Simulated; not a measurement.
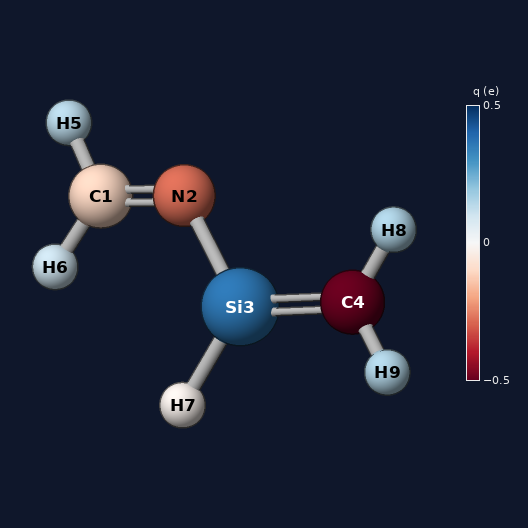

Atoms are coloured by their Mulliken charges. The computed structure is the end point of a PBE0-D4/def2-TZVP optimisation. No frequency run is at hand to confirm it as a minimum. Method: RKS PBE0-D4/def2-TZVP.

List the Mulliken charges.

```csv
atom,value (e)
C1,−0.10
N2,−0.28
Si3,0.36
C4,−0.49
H5,0.13
H6,0.10
H7,−0.02
H8,0.15
H9,0.15
```

Mulliken values depend strongly on the basis set and can even reverse the polarity of a bond.

Timing: the PBE0-D4/def2-TZVP relaxation behind this (9 atoms in its input) took 39 s on 2 threads of Arm Neoverse V1. The host was shared with other jobs. The program was a development build.
